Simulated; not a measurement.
```xyz
17

Ti   -0.3150   -0.4424   -1.3670
C     0.3673    0.5100    0.6804
C     1.2426    1.7200    0.6934
C    -1.0594    0.4946    0.6646
C    -1.4968   -0.8522    0.6194
C    -0.3441   -1.6868    0.6236
C     0.7979   -0.8503    0.6697
H     2.2148    1.5117    0.2240
H     1.4310    2.0438    1.7315
H     0.7711    2.5584    0.1598
H    -1.6990    1.3764    0.6420
H    -2.5303   -1.1911    0.5440
H    -0.3428   -2.7745    0.5512
H     1.8358   -1.1815    0.6496
Br    1.8577   -0.6214   -2.3244
Br   -1.1725    1.5547   -2.3401
Br   -1.5583   -2.1694   -2.4219
```

Geometry: r2SCAN-D4/def2-SVP.

These are results of RKS PBE0-D4/def2-TZVP, not measurements.

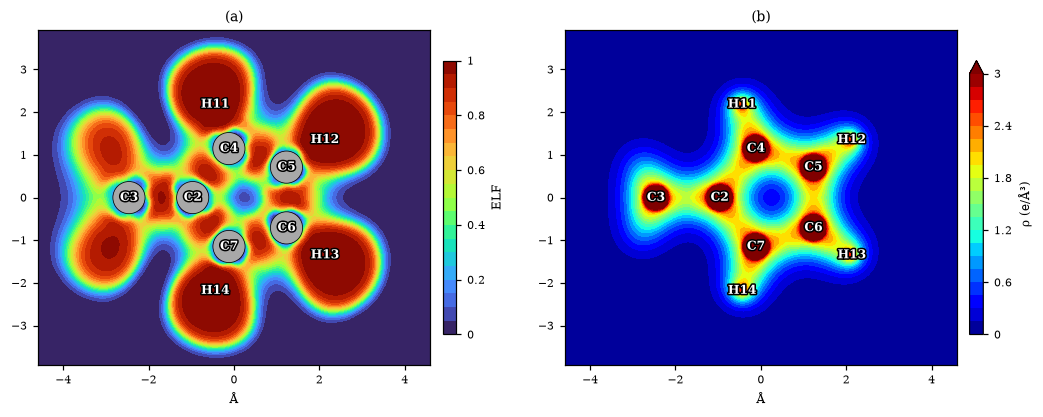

C$_{6}$H$_{7}$Br$_{3}$Ti. (a) electron localisation function; (b) total electron density on the plane of atoms C5, C6 and C7. Grey discs cover the atomic cores in the ELF map.

**Describe what can be read from this map.**

- Atoms in the plane: C and H.
- C–C (1.42 Å): ρ at the midpoint is about 2 e/Å³; the ELF peaks at about 0.95 between the atoms, as expected for a covalent bond.
- C–H (1.09 Å): the density is about 2.1 e/Å³ at the midpoint; the ELF climbs to about 1 towards the hydrogen, as it does in any bond to H: an ordinary covalent bond to hydrogen.
- C–C (1.49 Å): ρ at the midpoint is about 1.8 e/Å³; the ELF peaks at about 0.95 between the atoms: a shared electron pair.

Cost: the PBE0-D4/def2-TZVP single point behind this (17 atoms in its input) took 5.5 s of wall time on one NVIDIA H100 GPU, with 2 threads of AMD EPYC 7R13. Command: `dft run in.yaml --threads 2 --pin off --events-out ev --progress --plain --max-ram 32768MiB --backend cuda --devices 0, --max-vram 18GiB`. The host and GPU were shared, and the program was a development build.
